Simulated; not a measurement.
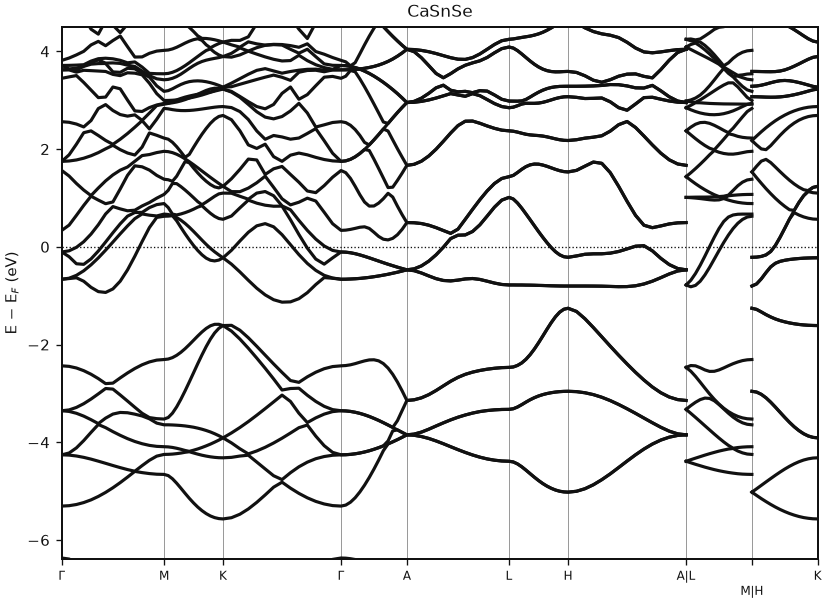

Band structure. Energies are counted from the Fermi level.

Q: Which Bravais lattice do the labels of the path belong to?

A: A hexagonal (primitive) lattice: the path Γ–M–K–Γ–A–L–H–A|L–M|H–K runs through the special points of its Brillouin zone.

Structure: CaSnSe, space group P6_3/mmc, 6 atoms in the cell.

Computed with an electronic-structure code: DFT PBE, scalar-relativistic, plane waves, PAW, no spin polarisation, 12×12×6 k mesh, Gaussian smearing of 0.1 eV.

Q: Does this material conduct, going by its bands?

A: A metal: 4 bands cross the Fermi level along this path.

Q: Which levels at L lie nearest to the Fermi level?

A: At L the nearest levels lie 0.78 eV below and 1.01 eV above the Fermi level.

The structure is an invented one, so it need not be a known or stable phase.

The PBE single point behind this (6 atoms in its input) took 2.5 min of wall time on one thread of Arm Neoverse V1, with a peak memory of 0.97 GiB. The host was shared, so the time is rough. The program was a development build.
